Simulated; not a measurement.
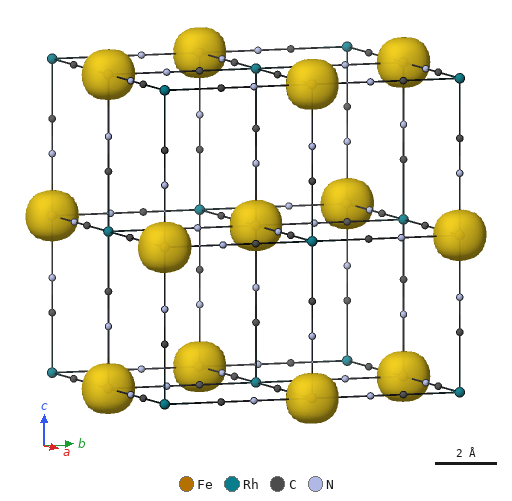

Figure 1: FeRhC$_{6}$N$_{6}$. Isosurface of the spin density (up minus down) at +0.2 e/Å³ (yellow), seen slightly off an axis. Sticks mark near contacts.

Space group Fm-3m; a structure generated by program, which may or may not match a known phase; spin-polarised.

These are results of DFT PBE, scalar-relativistic, plane waves, PAW, not measurements.

The density is the valence pseudo-density of a PAW calculation; it isn't the true density close to the nuclei.

> Where is the spin, and how is it ordered?

The largest spin moments sit on Fe: +3.9 μB (×4) in one cell of 56 atoms, with smaller moments on other sites: Rh (up to +0.07 μB): parallel main moments, as they must be, since the calculation's own cell holds one magnetic site. The cell of the calculation (14 atoms) carries 5.0 μB of net spin moment.

The PBE cell relaxation behind this (14 atoms in its input) took 2.6 min (wall time) on one thread of Intel Xeon Platinum 8259CL (Skylake/Cascade Lake), with a peak memory of 0.92 GiB. The host was shared, and the program was a development build.
